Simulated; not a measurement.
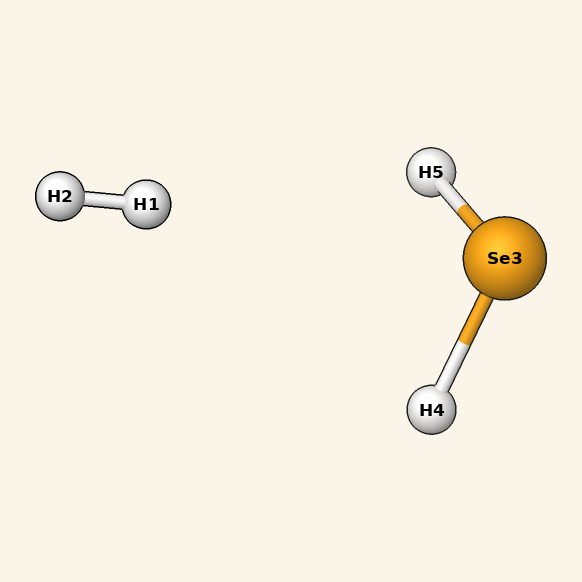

The atoms are numbered. Computed geometry: PBE0-D4/def2-TZVP optimisation.

Give the bond lengths.

| bond | length (Å) | order |
| --- | --- | --- |
| H1–H2 | 0.748 | single |
| Se3–H4 | 1.467 | single |
| Se3–H5 | 1.467 | single |

Time and hardware: the PBE0-D4/def2-TZVP relaxation behind this (5 atoms in its input) took 13 s of wall time on 2 threads of Arm Neoverse V1. The host was shared, and the program was a development build.
